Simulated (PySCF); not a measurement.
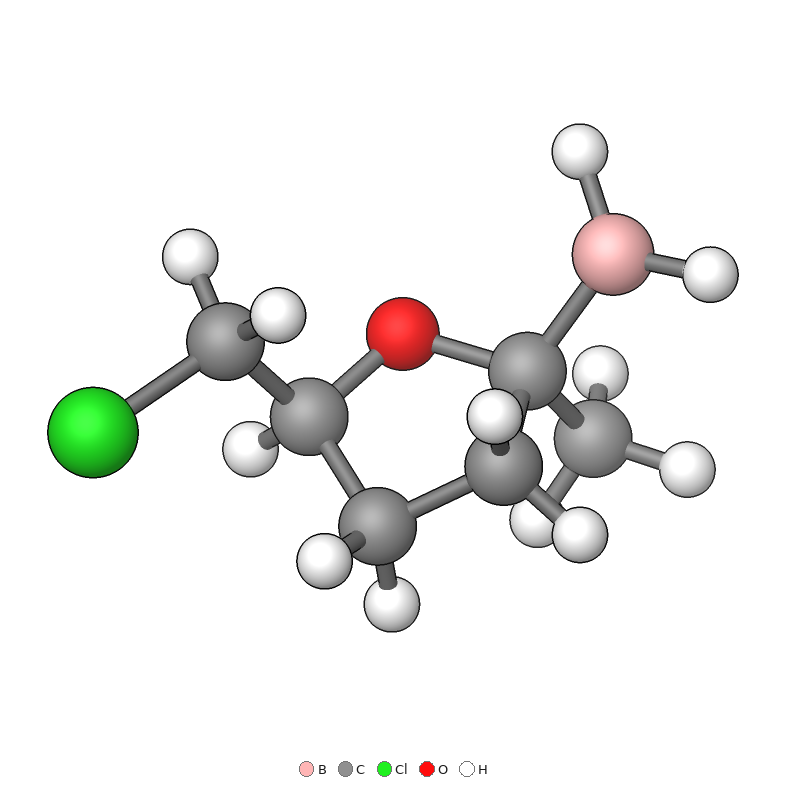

Computed geometry: GFN2-xTB optimisation. No frequency run is at hand to confirm it as a minimum. Properties computed with PBE0/pcSseg-1, gas phase (PySCF 2.14.0).

### What is the HOMO energy (Kohn–Sham orbital)?

−7.25 eV.

### What is the HOMO–LUMO gap?

5.62 eV.

### Give the dipole moment at this level.

2.25 D.

The geometry is semi-empirical. Around B such bond lengths and angles can be off by a tenth of an ångström or more and by several degrees, and values that hang on the shape move with them.

Timing: the PBE0/pcSseg-1 NMR shielding run behind this (21 atoms in its input) needed 95 s (wall time) on one thread of Arm Neoverse N1, with a peak memory of 0.97 GiB. The host was shared, so the time is rough.
